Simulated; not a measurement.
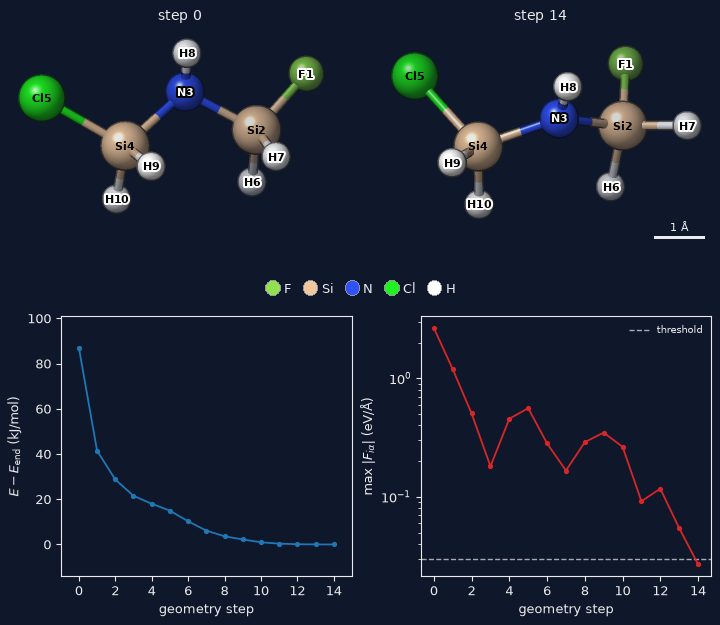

First and last geometry of a relaxation of Si₂NH₅ClF (coarse preliminary run), with the history of the run. A ball-and-stick model, seen at a tilt.

The start comes from a force field.

All numbers below come from RKS PBE-D4/def2-SVP. Settings: force threshold 0.03 eV/Å; at most 200 steps.

**Read the history and describe the run.**

It converged. After 14 geometry steps the energy has fallen by 87.1 kJ/mol. Largest force component: 2.7 eV/Å at the start, 0.027 eV/Å at the end. H7 moves most after the best rigid fit: 1.38 Å. By element the largest moves are H 1.38 Å, Cl 1.14 Å, N 1.08 Å, F 1.07 Å, Si 0.19 Å. Some distances before and after: Si2–Si4 2.802 → 3.134 Å, Si4–Cl5 1.977 → 2.088 Å, Si2–N3 1.657 → 1.741 Å, Si4–H10 1.430 → 1.496 Å. Bond angles that change, for instance: Si2–N3–Si4 110.8° → 128.0°, F1–Si2–N3 104.8° → 112.7°, Si4–N3–H8 107.6° → 115.4°.

The run behind this (10 atoms in its input) took 16 s on 4 threads (processor not recorded). The program was a development build.
